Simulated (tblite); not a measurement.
# Geometry relaxation of C$_{4}$H$_{7}$F$_{2}$O$_{2}$S (part 1 of 2)

C$_{4}$H$_{7}$F$_{2}$O$_{2}$S, multiplicity 2, computed with GFN2-xTB geometry optimisation, gas phase (tblite 0.8.0).

It belongs to a series of runs on one base structure; here: H added to sp2 C.

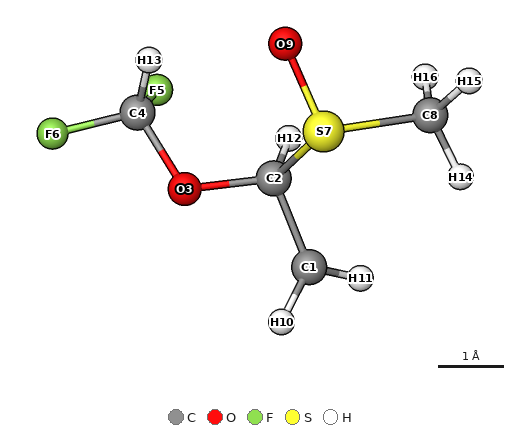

*The structure as given in the input (ball-and-stick view, seen at a tilt; atoms are numbered from 1 in the order of the input).*

Bond lengths as drawn: C–C 1.50 Å, C–F 1.35 to 1.37 Å, C–H 1.07 to 1.10 Å, C–O 1.40 to 1.42 Å, C–S 1.82 to 1.84 Å and O–S 1.50 Å.

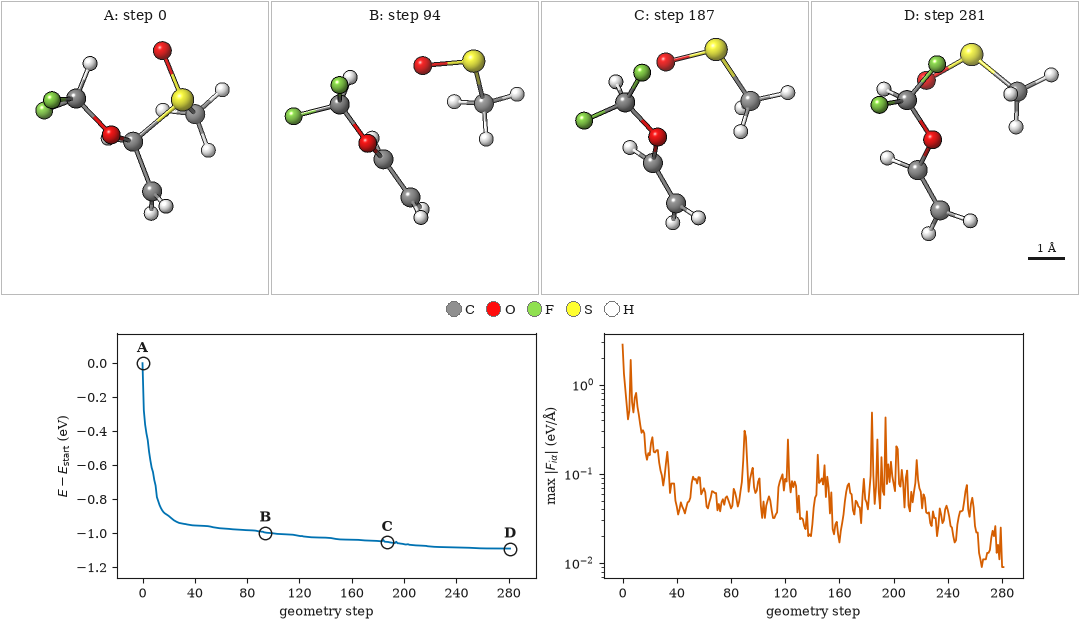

*Frames of the relaxation (ball-and-stick view, seen at a tilt) above the curves, on which the letters mark them (steps are counted from 0).*

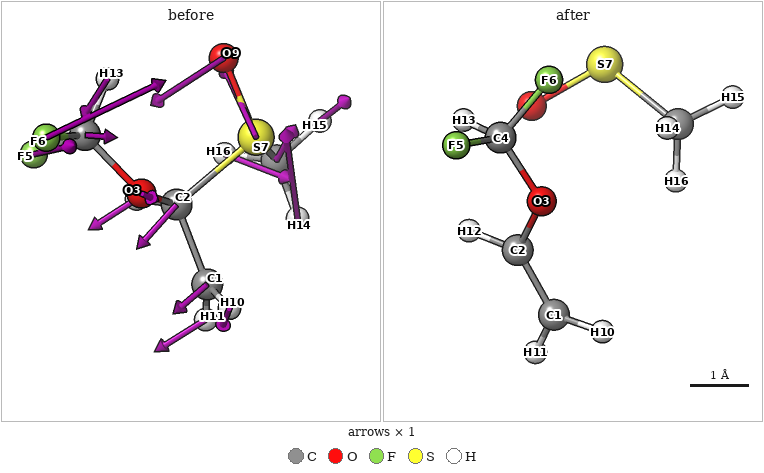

*Before (left) and after (right) the relaxation, at one scale (ball-and-stick view, seen at a tilt). The pink arrows give the displacements, at true length.*

Over 281 geometry steps the energy falls by 1.090 eV. Largest force component: 2.8 eV/Å at the start, 0.009 eV/Å at the end. The largest moves after the best rigid fit, 2.55 Å, are those of F6 and H14. By element the largest moves are F 2.55 Å, H 2.55 Å, S 2.18 Å, O 2.16 Å, C 1.10 Å. Among the contacts that change: C2–S7 1.836 → 4.001 Å, C1–C2 1.497 → 1.318 Å, O3–C4 1.424 → 1.346 Å, C4–H13 1.073 → 1.104 Å. Bonds break: C2–S7 (1.84 → 4.00 Å). Among the angles that change: C1–C2–H12 108.7° → 123.8°, C1–C2–O3 105.9° → 120.9°, C2–O3–C4 112.2° → 117.9°. (Atoms are counted from 1 in the order of the input.)

The input and output of the run follow.

The input:
```
{"job": {"kind": "relax", "xc": "GFN2-xTB", "basis": "xTB"}, "charge": 0, "multiplicity": 2}
C     -0.261600     0.313600     1.857600
C     -0.355800     0.127300     0.375000
O     -1.386700     0.972900    -0.053400
C     -1.956100     0.546100    -1.286400
F     -2.381900    -0.741300    -1.117700
F     -3.069900     1.287500    -1.496700
S      1.236400     0.614100    -0.399200
C      2.208200    -0.795800     0.203200
O      1.095900     0.443700    -1.880600
H     -0.444400     1.295600     2.293300
H     -0.051700    -0.519400     2.510000
H     -0.562200    -0.932600     0.164800
H     -1.296000     0.628700    -2.128700
H      2.303000    -0.758500     1.283000
H      3.194700    -0.738700    -0.245700
H      1.720500    -1.734200    -0.089700
```

The first line tells a small driver script what to run in tblite; the rest is the geometry in Å.

Launched with:
```bash
OMP_NUM_THREADS=1 python <driver script> task.json out
```

The program's output:
```
step      E/eV     max force
  0    -894.33080    3.092
  1    -894.60727    1.713
  2    -894.69171    0.993
  3    -894.74332    0.637
  4    -894.78265    0.440
  5    -894.85042    0.521
  6    -894.90165    2.331
  7    -894.94487    0.879
  8    -894.97065    0.585
  9    -895.01742    0.741
 10    -895.05011    0.859
 11    -895.11809    0.608
 12    -895.14058    0.590
 13    -895.16403    0.382
 14    -895.18124    0.348
 15    -895.19506    0.352
 16    -895.20570    0.343
 17    -895.21310    0.241
 18    -895.21857    0.202
 19    -895.22328    0.244
 20    -895.22852    0.230
 21    -895.23468    0.224
 22    -895.24163    0.265
 23    -895.24804    0.208
 24    -895.25418    0.198
 25    -895.25858    0.289
 26    -895.26291    0.202
 27    -895.26642    0.192
 28    -895.26976    0.146
 29    -895.27139    0.118
 30    -895.27305    0.082
 31    -895.27418    0.100
 32    -895.27575    0.149
 33    -895.27661    0.245
 34    -895.27858    0.133
 35    -895.27987    0.064
 36    -895.28136    0.098
 37    -895.28246    0.107
 38    -895.28366    0.093
 39    -895.28433    0.067
 40    -895.28467    0.057
 41    -895.28496    0.042
 42    -895.28536    0.049
 43    -895.28573    0.052
 44    -895.28602    0.046
 45    -895.28630    0.055
 46    -895.28665    0.048
 47    -895.28720    0.050
 48    -895.28766    0.067
 49    -895.28813    0.074
 50    -895.28873    0.069
 51    -895.28974    0.093
 52    -895.29133    0.107
 53    -895.29336    0.103
 54    -895.29510    0.097
 55    -895.29637    0.093
 56    -895.29741    0.108
 57    -895.29861    0.115
 58    -895.29984    0.066
 59    -895.30098    0.075
 60    -895.30147    0.078
 61    -895.30231    0.085
 62    -895.30283    0.057
 63    -895.30323    0.045
 64    -895.30353    0.052
 65    -895.30405    0.056
 66    -895.30476    0.070
 67    -895.30565    0.080
 68    -895.30651    0.063
 69    -895.30715    0.073
 70    -895.30755    0.055
 71    -895.30792    0.050
 72    -895.30839    0.047
 73    -895.30889    0.048
 74    -895.30932    0.053
 75    -895.30973    0.050
 76    -895.31022    0.058
 77    -895.31092    0.077
 78    -895.31164    0.070
 79    -895.31208    0.063
 80    -895.31231    0.043
 81    -895.31252    0.047
 82    -895.31278    0.080
 83    -895.31320    0.062
 84    -895.31364    0.056
 85    -895.31412    0.049
 86    -895.31471    0.058
 87    -895.31588    0.078
 88    -895.31788    0.096
 89    -895.31909    0.162
 90    -895.31906    0.343
 91    -895.32117    0.272
 92    -895.32136    0.156
 93    -895.32491    0.084
 94    -895.32609    0.092
 95    -895.32746    0.110
 96    -895.32772    0.126
 97    -895.32861    0.099
 98    -895.32898    0.075
 99    -895.32997    0.073
100    -895.33113    0.091
101    -895.33246    0.092
102    -895.33347    0.056
103    -895.33414    0.041
104    -895.33441    0.056
105    -895.33457    0.039
106    -895.33483    0.065
107    -895.33530    0.063
108    -895.33612    0.067
109    -895.33650    0.070
110    -895.33693    0.056
111    -895.33719    0.034
112    -895.33745    0.034
113    -895.33776    0.036
114    -895.33825    0.045
115    -895.33906    0.076
116    -895.34033    0.089
117    -895.34167    0.115
118    -895.34323    0.114
119    -895.34494    0.075
120    -895.34612    0.090
121    -895.34722    0.090
122    -895.34672    0.251
123    -895.34917    0.104
124    -895.35003    0.071
125    -895.35136    0.094
126    -895.35201    0.074
127    -895.35248    0.086
128    -895.35360    0.073
129    -895.35402    0.046
130    -895.35438    0.058
131    -895.35466    0.032
132    -895.35493    0.034
133    -895.35524    0.036
134    -895.35545    0.030
135    -895.35558    0.030
136    -895.35566    0.045
137    -895.35576    0.025
138    -895.35585    0.028
139    -895.35609    0.031
140    -895.35635    0.038
141    -895.35690    0.053
142    -895.35758    0.061
143    -895.35834    0.071
144    -895.35855    0.166
145    -895.36008    0.102
146    -895.36116    0.097
147    -895.36251    0.096
148    -895.36410    0.085
149    -895.36512    0.140
150    -895.36602    0.061
151    -895.36666    0.105
152    -895.36705    0.078
153    -895.36729    0.041
154    -895.36745    0.078
155    -895.36764    0.032
156    -895.36776    0.027
157    -895.36789    0.032
158    -895.36800    0.035
159    -895.36814    0.027
160    -895.36826    0.024
161    -895.36837    0.026
162    -895.36848    0.029
163    -895.36863    0.036
164    -895.36886    0.053
165    -895.36928    0.073
166    -895.37001    0.093
167    -895.37097    0.091
168    -895.37192    0.063
169    -895.37242    0.080
170    -895.37261    0.044
171    -895.37286    0.049
172    -895.37319    0.051
173    -895.37343    0.056
174    -895.37373    0.053
175    -895.37399    0.054
176    -895.37440    0.038
177    -895.37474    0.072
178    -895.37514    0.093
179    -895.37536    0.061
180    -895.37583    0.059
181    -895.37646    0.045
182    -895.37725    0.066
183    -895.37842    0.103
184    -895.36865    0.495
185    -895.37982    0.123
186    -895.38067    0.066
187    -895.38212    0.085
188    -895.38193    0.257
189    -895.38397    0.072
190    -895.38482    0.046
191    -895.38627    0.168
192    -895.38740    0.072
193    -895.38821    0.065
194    -895.38028    0.435
195    -895.38934    0.103
196    -895.38932    0.156
197    -895.39095    0.093
198    -895.39183    0.204
199    -895.39291    0.124
200    -895.39496    0.091
201    -895.39649    0.066
202    -895.39613    0.213
203    -895.39483    0.240
204    -895.39808    0.080
205    -895.39883    0.074
206    -895.39936    0.111
207    -895.40051    0.080
208    -895.40150    0.054
209    -895.40172    0.094
210    -895.40172    0.131
211    -895.40236    0.047
212    -895.40256    0.045
213    -895.40290    0.066
214    -895.40354    0.049
215    -895.40419    0.066
216    -895.40525    0.079
217    -895.40488    0.159
218    -895.40681    0.094
219    -895.40736    0.074
220    -895.40805    0.067
221    -895.40878    0.053
222    -895.40972    0.077
223    -895.41008    0.067
224    -895.41051    0.048
225    -895.41099    0.042
226    -895.41113    0.050
227    -895.41135    0.035
228    -895.41152    0.033
229    -895.41169    0.038
230    -895.41183    0.043
231    -895.41195    0.033
232    -895.41207    0.026
233    -895.41222    0.029
234    -895.41245    0.043
235    -895.41274    0.038
236    -895.41307    0.037
237    -895.41339    0.034
238    -895.41367    0.049
239    -895.41389    0.048
240    -895.41410    0.051
241    -895.41428    0.050
242    -895.41441    0.036
243    -895.41450    0.033
244    -895.41457    0.027
245    -895.41465    0.019
246    -895.41476    0.021
247    -895.41493    0.028
248    -895.41516    0.034
249    -895.41543    0.040
250    -895.41579    0.052
251    -895.41624    0.055
252    -895.41674    0.055
253    -895.41713    0.081
254    -895.41728    0.104
255    -895.41779    0.046
256    -895.41810    0.033
257    -895.41866    0.057
258    -895.41890    0.074
259    -895.41917    0.052
260    -895.41942    0.033
261    -895.41952    0.029
262    -895.41961    0.022
263    -895.41965    0.013
264    -895.41967    0.012
265    -895.41968    0.013
266    -895.41970    0.013
267    -895.41973    0.012
268    -895.41976    0.011
269    -895.41980    0.013
270    -895.41984    0.014
271    -895.41987    0.018
272    -895.41992    0.022
273    -895.41998    0.025
274    -895.42003    0.021
275    -895.42008    0.027
276    -895.42014    0.018
277    -895.42022    0.018
278    -895.42028    0.011
279    -895.42032    0.027
280    -895.42036    0.011
281    -895.42039    0.009
```

Trajectory as extended XYZ (Å, eV, eV/Å), 14 of the 282 frames kept, from step=0 to step=281:
```
16
Properties=species:S:1:pos:R:3:forces:R:3 step=0 energy=-894.33080
C    -0.2616    0.3136    1.8576    0.1950   0.0600  -0.6330
C    -0.3558    0.1273    0.3750   -1.1530  -0.5160   2.8220
O    -1.3867    0.9729   -0.0534   -0.6440  -0.3500  -2.1310
C    -1.9561    0.5461   -1.2864   -0.7930   0.4800   2.1540
F    -2.3819   -0.7413   -1.1177    0.1110   0.4520  -0.3970
F    -3.0699    1.2875   -1.4967    0.7440  -0.3970   0.1220
S     1.2364    0.6141   -0.3992    0.9350   1.1130  -1.9000
C     2.2082   -0.7958    0.2032   -0.0650  -0.8180   0.0050
O     1.0959    0.4437   -1.8806   -0.0520  -0.1440   1.4610
H    -0.4444    1.2956    2.2933    0.0790  -0.5790  -0.3900
H    -0.0517   -0.5194    2.5100    0.0220   0.2140  -0.2300
H    -0.5622   -0.9326    0.1648    0.0810   0.1410  -0.2180
H    -1.2960    0.6287   -2.1287    0.4590  -0.0780  -0.6030
H     2.3030   -0.7585    1.2830   -0.0900   0.1610  -0.0170
H     3.1947   -0.7387   -0.2457   -0.0440   0.0050  -0.0710
H     1.7205   -1.7342   -0.0897    0.2150   0.2560   0.0270
16
Properties=species:S:1:pos:R:3:forces:R:3 step=22 energy=-895.24163
C    -0.4159    0.2845    1.9421   -0.0690  -0.0060  -0.1490
C    -0.8442   -0.0094    0.7271   -0.1310  -0.0790  -0.1360
O    -1.4856    0.9231   -0.0542   -0.0470  -0.0080  -0.0540
C    -1.9692    0.5490   -1.2763    0.0460   0.0400   0.2580
F    -2.4698   -0.7078   -1.2511   -0.0540   0.0050  -0.0510
F    -3.0052    1.3667   -1.5428    0.1620  -0.1050  -0.1010
S     1.8259    0.7821   -0.7003    0.0180  -0.0080  -0.0380
C     2.3844   -0.7621    0.1151   -0.0210  -0.0060  -0.0290
O     0.9916    0.3384   -1.8378    0.0020   0.0270   0.0000
H    -0.5812    1.2600    2.3611    0.1110  -0.0240   0.0250
H     0.0903   -0.4640    2.5210   -0.0560   0.0590   0.0900
H    -0.7555   -0.9986    0.2922    0.0590   0.0630   0.0060
H    -1.2284    0.6011   -2.1011   -0.1060   0.0550   0.1430
H     2.3316   -0.6064    1.1885    0.0620  -0.0580  -0.0800
H     3.4026   -0.9885   -0.1901   -0.0120   0.0410   0.0460
H     1.7210   -1.5590   -0.2048    0.0350   0.0040   0.0700
16
Properties=species:S:1:pos:R:3:forces:R:3 step=43 energy=-895.28573
C    -0.5041    0.2804    1.9608   -0.0120  -0.0110   0.0310
C    -1.0372   -0.0479    0.7990    0.0260   0.0060   0.0050
O    -1.7971    0.8482    0.0847    0.0160  -0.0050   0.0310
C    -2.0203    0.5440   -1.2193   -0.0180  -0.0110  -0.0120
F    -2.6112   -0.6746   -1.3514   -0.0100  -0.0130  -0.0030
F    -2.8967    1.4347   -1.6977   -0.0030   0.0480  -0.0210
S     2.1880    0.7348   -0.9739    0.0230   0.0250  -0.0030
C     2.5347   -0.7547    0.0364   -0.0070   0.0090   0.0090
O     0.9825    0.4051   -1.7633   -0.0330  -0.0270   0.0010
H    -0.6308    1.2649    2.3737   -0.0050  -0.0180  -0.0160
H     0.0378   -0.4430    2.5409    0.0000   0.0120  -0.0300
H    -0.9441   -1.0335    0.3594    0.0160   0.0210  -0.0010
H    -1.1126    0.5496   -1.8501   -0.0140  -0.0240  -0.0060
H     2.4440   -0.4880    1.0839    0.0150  -0.0060   0.0250
H     3.5454   -1.0903   -0.1717    0.0060   0.0010   0.0110
H     1.8141   -1.5207   -0.2228    0.0010  -0.0090  -0.0210
```

The GFN2-xTB geometry optimisation behind this (16 atoms in its input) took 1.7 s on one thread of Arm Neoverse V2, with a peak memory of 0.18 GiB. The host was shared, so the time is rough.
